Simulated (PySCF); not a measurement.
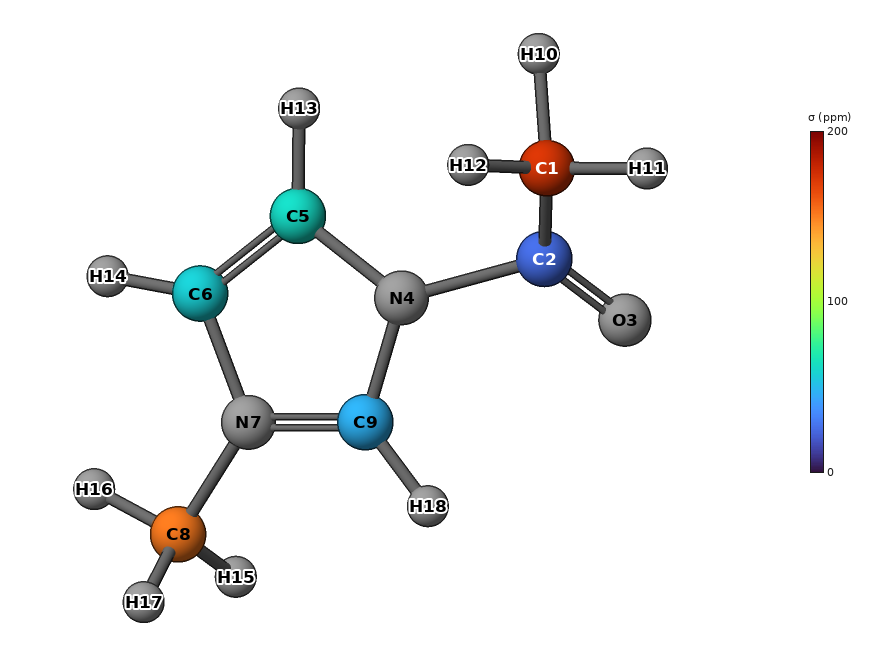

Atoms are coloured by their isotropic NMR shieldings (C only, the others grey). State: charge +1, singlet. Geometry: a frame of a GFN2-xTB molecular-dynamics simulation, not a minimum. Method: GIAO PBE0/pcSseg-1 NMR shielding, non-relativistic, gas phase (PySCF 2.14.0).

Which C atom is the most shielded (lowest chemical shift)?

C1 (172.2 ppm).

Which C atom is the least shielded (highest chemical shift)?

C2 (26.1 ppm).

How wide is the range of C shifts?

146.1 ppm.

Give the isotropic NMR shieldings of the C atoms atom by atom.

```json
{"atom": "C1", "σ (ppm)": "172.2"}
{"atom": "C2", "σ (ppm)": "26.1"}
{"atom": "C5", "σ (ppm)": "62.3"}
{"atom": "C6", "σ (ppm)": "57.8"}
{"atom": "C8", "σ (ppm)": "151.3"}
{"atom": "C9", "σ (ppm)": "47.4"}
```

The PBE0/pcSseg-1 NMR shielding run behind this (18 atoms in its input) took 83 s of wall time on one thread (processor not recorded).
